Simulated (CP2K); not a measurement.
# C4H5N (SMILES C=CC1=NC1): PM6

Aim: the vertical electron affinity of C4H5N at PM6, from 2 runs. 

The results are computed with CP2K 2026.2.

3 further runs of the same task are left out: 1 that didn't finish, 2 set aside as unsound or not needed.

## Step 1: The molecule

C4H5N has 10 atoms, charge 0, and is taken as a singlet. As SMILES, `C=CC1=NC1`. The coordinates come from a GFN2-xTB relaxation. This is one conformer, not always the lowest.

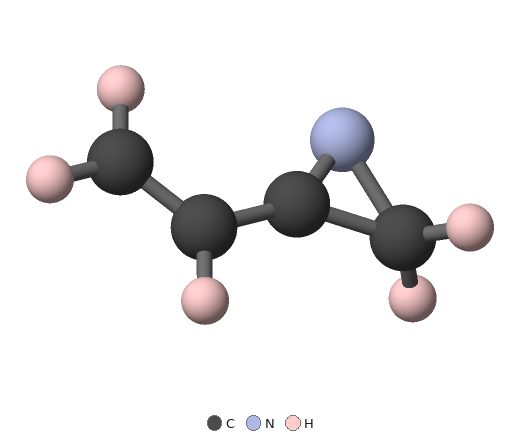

Viewed from a chosen angle; carbon dark grey, nitrogen light blue, hydrogen pink.

## Step 2: Energy and gradient at PM6

job.inp reads:

```
&FORCE_EVAL
  METHOD QUICKSTEP
  &DFT
    &QS
      METHOD PM6
      EPS_DEFAULT 1.0E-10
      &SE
        &COULOMB
          CUTOFF [angstrom] 50
          RC_RANGE [angstrom] 0
        &END COULOMB
        &EXCHANGE
          CUTOFF [angstrom] 50
          RC_RANGE [angstrom] 0
        &END EXCHANGE
      &END SE
    &END QS
    ! no periodic images
    &POISSON
      PERIODIC NONE
      POISSON_SOLVER ANALYTIC
    &END POISSON
    &SCF
      SCF_GUESS ATOMIC
      EPS_SCF 1.0E-06
      MAX_SCF 100
      ADDED_MOS 4
      &DIAGONALIZATION
        ALGORITHM STANDARD
      &END DIAGONALIZATION
      &MIXING
        METHOD DIRECT_P_MIXING
        ALPHA 0.4
      &END MIXING
    &END SCF
    &PRINT
      &MOMENTS
        PERIODIC F
        REFERENCE COM
        MAX_MOMENT 1
      &END MOMENTS
      &MO ON
        ENERGIES T
        OCCUPATION_NUMBERS T
        NDIGITS 6
        &EACH
          QS_SCF 0
        &END EACH
        ADD_LAST NUMERIC
      &END MO
      &HIRSHFELD OFF
      &END HIRSHFELD
    &END PRINT
  &END DFT
  &SUBSYS
    ! vacuum box
    &CELL
      ABC 15.6 16.3 15.5
      PERIODIC NONE
    &END CELL
    &COORD
      SCALED T
      C    0.44439263   0.42489141   0.57516290
      C    0.51874968   0.45402147   0.54610226
      C    0.52345481   0.52801963   0.49775258
      N    0.48258494   0.58740982   0.46524419
      C    0.57762788   0.58643620   0.45250548
      H    0.38530096   0.45695460   0.56268806
      H    0.44067404   0.36887423   0.61178355
      H    0.57879135   0.42272270   0.55804484
      H    0.60069647   0.57276442   0.38821645
      H    0.61469904   0.63112577   0.48821258
    &END COORD
  &END SUBSYS
  ! extra output
  &PRINT
    &FORCES ON
    &END FORCES
  &END PRINT
&END FORCE_EVAL

&GLOBAL
  PROJECT job
  RUN_TYPE ENERGY_FORCE
  PRINT_LEVEL MEDIUM
&END GLOBAL
```

Run with:

```sh
$ OMP_NUM_THREADS=1 cp2k.psmp job.inp > job.out
```

Log:

```text
CP2K| version string:                                       CP2K version 2026.2
[...]
 GLOBAL| Method name                                                        CP2K
[...]
 GLOBAL| Run type                                                   ENERGY_FORCE
[...]
                             - Atoms:                                         10
[...]
                             - Spherical basis functions:                     25
[...]
 Number of electrons:                                                         26
[...]
     1 P_Mix/Diag. 0.40E+00    0.0     0.76572019       -19.3261618110 -1.93E+01
[...]
    16 DIIS/Diag.  0.17E-06    0.0     0.00000043       -26.9743550649 -6.36E-12
  *** SCF run converged in    16 steps ***
  Core-core repulsion energy [eV]:                           1823.46196643710778
  Core Hamiltonian energy [eV]:                             -1169.96381213654149
  Two-electron integral energy [eV]:                        -2775.01536851045466
  Electronic energy [eV]:                                   -2557.47149639176905
  Total energy [eV]:                                         -734.00952995466128
  Atomic reference energy [eV]:                               737.83144453652915
  Heat of formation [kcal/mol]:                                88.13545100755306
[...]
 SE_DIPOLE| Moment [Debye]         -1.30406544       2.24712841      -1.19377451
 SE_DIPOLE| Derivative [a.u.]       0.00000000       0.00000000       0.00000000
 ENERGY| Total FORCE_EVAL ( QS ) energy [hartree]            -26.974355064923344
 FORCES| Atomic forces [hartree/bohr]
 FORCES|   Atom     x               y               z               |f|
 FORCES|      1 -1.03740566E-03 -3.26922741E-04  3.52776527E-04   1.14347727E-03
 FORCES|      2  5.23296763E-03 -8.85612741E-03  4.77591362E-03   1.13412651E-02
 FORCES|      3 -7.73927428E-05 -4.70570675E-02  2.89423559E-02   5.52452129E-02
 FORCES|      4 -4.55058747E-02  3.77274996E-02 -1.66973929E-02   6.14243583E-02
 FORCES|      5  2.99588515E-02  1.69404428E-02 -1.48548116E-02   3.74856881E-02
 FORCES|      6 -7.33506523E-03 -1.33748299E-03  1.79667818E-03   7.66942600E-03
 FORCES|      7 -3.88216681E-03 -2.16159588E-03  1.86156073E-03   4.81758489E-03
 FORCES|      8  7.21000644E-03 -2.22838846E-03  3.25564875E-04   7.55353563E-03
 FORCES|      9  7.49638873E-03  2.50324940E-03 -5.18355432E-03   9.45152564E-03
 FORCES|     10  7.93969079E-03  4.79639316E-03 -1.31909096E-03   9.36931578E-03
 FORCES| Sum    -5.82867088E-16 -3.50414142E-16  2.49800181E-16
 FORCES| Total atomic force                                       7.24516558E-16
[...]
```

Wall time 1.3 s (1 thread of Intel Xeon Platinum 8259CL at 2.50GHz (Skylake/Cascade Lake), shared host); peak memory 0.19 GiB.

## Step 3: The doublet anion

job.inp reads:

```
&FORCE_EVAL
    METHOD Quickstep
    &DFT
        CHARGE -1
        MULTIPLICITY 2
        UKS T
        &QS
            METHOD PM6
            EPS_DEFAULT 1.0E-10
            &SE
                &COULOMB
                    CUTOFF [angstrom] 50
                    RC_RANGE [angstrom] 0
                &END
                &EXCHANGE
                    CUTOFF [angstrom] 50
                    RC_RANGE [angstrom] 0
                &END
            &END
        &END
        &POISSON
            PERIODIC NONE
            POISSON_SOLVER ANALYTIC
        &END
        &SCF
            SCF_GUESS ATOMIC
            EPS_SCF 1.0E-06
            MAX_SCF 30
            &OT
                MINIMIZER DIIS
                PRECONDITIONER FULL_ALL
            &END
            &OUTER_SCF
                EPS_SCF 1.0E-06
                MAX_SCF 5
            &END
        &END
        # extra output
        &PRINT
            &MOMENTS
                PERIODIC F
                REFERENCE COM
                MAX_MOMENT 1
            &END
            &MO_CUBES
                NLUMO 3
                NHOMO -1
                WRITE_CUBE F
            &END
            &HIRSHFELD OFF
            &END
        &END
    &END
    &SUBSYS
        # box in angstrom
        &CELL
            ABC 15.6 16.3 15.5
            PERIODIC NONE
        &END
        &COORD
            SCALED T
            C    0.44439263   0.42489141   0.57516290
            C    0.51874968   0.45402147   0.54610226
            C    0.52345481   0.52801963   0.49775258
            N    0.48258494   0.58740982   0.46524419
            C    0.57762788   0.58643620   0.45250548
            H    0.38530096   0.45695460   0.56268806
            H    0.44067404   0.36887423   0.61178355
            H    0.57879135   0.42272270   0.55804484
            H    0.60069647   0.57276442   0.38821645
            H    0.61469904   0.63112577   0.48821258
        &END
    &END
    # extra output
    &PRINT
        &FORCES ON
        &END
    &END
&END
&GLOBAL
    PROJECT job
    RUN_TYPE ENERGY_FORCE
    PRINT_LEVEL MEDIUM
&END
```

Run with:

```sh
$ OMP_NUM_THREADS=1 cp2k.psmp job.inp > job.out
```

Log:

```text
CP2K| version string:                                       CP2K version 2026.2
[...]
 GLOBAL| Method name                                                        CP2K
[...]
 GLOBAL| Run type                                                   ENERGY_FORCE
[...]
                             - Atoms:                                         10
[...]
                             - Spherical basis functions:                     25
[...]
 Number of electrons:                                                         14
[...]
     1 OT DIIS     0.15E+00    0.0     0.22308575       -20.3996429418 -2.04E+01
[...]
    17 OT DIIS     0.15E+00    0.0     0.00000072       -27.0117945090 -3.22E-10
  *** SCF run converged in    17 steps ***
  Core-core repulsion energy [eV]:                           1823.46196643710778
  Core Hamiltonian energy [eV]:                             -1202.81233941087203
  Two-electron integral energy [eV]:                        -2711.35587212876499
  Electronic energy [eV]:                                   -2558.49027547525475
  Total energy [eV]:                                         -735.02830903814663
  Atomic reference energy [eV]:                               737.83144453652915
  Heat of formation [kcal/mol]:                                64.64184536130537
[...]
 SE_DIPOLE| Moment [Debye]         -2.52198863       0.99539222      -0.25884402
 SE_DIPOLE| Derivative [a.u.]       0.00000000       0.00000000       0.00000000
 *** WARNING in qs_scf_post_se.F:140 :: Printing of MO cube files not ***
 *** implemented for Semi-Empirical method.                           ***
 ENERGY| Total FORCE_EVAL ( QS ) energy [hartree]            -27.011794509159145
 FORCES| Atomic forces [hartree/bohr]
 FORCES|   Atom     x               y               z               |f|
 FORCES|      1 -4.71455128E-02 -2.43799593E-02  2.14371985E-02   5.72419014E-02
 FORCES|      2  5.11034605E-02  4.45753820E-02 -3.42890348E-02   7.59885930E-02
 FORCES|      3  2.29680182E-02 -1.24833730E-01  7.33823254E-02   1.46614991E-01
 FORCES|      4 -7.15354739E-02  8.18987841E-02 -4.01452727E-02   1.15915391E-01
 FORCES|      5  3.57509955E-02  1.82536488E-02 -1.64406612E-02   4.33776984E-02
 FORCES|      6  2.92564153E-05 -4.04870816E-03  2.45697537E-03   4.73599215E-03
 FORCES|      7 -3.31161928E-03  4.09997148E-03 -2.05481079E-03   5.65675135E-03
 FORCES|      8  2.14017510E-03 -6.44096020E-05 -3.19646644E-04   2.16487229E-03
 FORCES|      9  5.15265090E-03  2.72274999E-03 -1.30347802E-03   5.97178648E-03
 FORCES|     10  4.84804934E-03  1.77627027E-03 -2.72359523E-03   5.83752426E-03
 FORCES| Sum     2.22044605E-16  1.07552856E-16 -4.02455846E-16
 FORCES| Total atomic force                                       4.72061576E-16
[...]
```

Wall time 2.7 s (1 thread of Intel Xeon Platinum 8259CL at 2.50GHz (Skylake/Cascade Lake), shared host); peak memory 0.19 GiB.

## Step 4: Summary of results

Level: PM6.

| quantity | value |
| --- | --- |
| singlet C4H5N: total energy | -26.97436 Eh |
| singlet C4H5N: dipole moment | 2.86 D |
| singlet C4H5N: HOMO energy | -10.54 eV |
| singlet C4H5N: LUMO energy | -0.55 eV |
| singlet C4H5N: HOMO–LUMO gap | 10.00 eV |
| singlet C4H5N: heat of formation at this unrelaxed shape | 88.1 kcal/mol |
| singlet C4H5N: largest force on an atom | 3.159 eV/Å |
| doublet anion: total energy | -27.01179 Eh |
| doublet anion: heat of formation at this unrelaxed shape | 64.6 kcal/mol |
| doublet anion: largest force on an atom | 7.539 eV/Å |
| vertical electron affinity (to the doublet anion) | 1.019 eV |

**Reading.** At fixed nuclei the extra electron is bound by 1.02 eV (98 kJ/mol). The largest force (singlet C4H5N) is 3.16 eV/Å: the shape isn't a stationary point for this species at this level. A minimal valence basis can't be trusted even for the sign of an electron affinity.
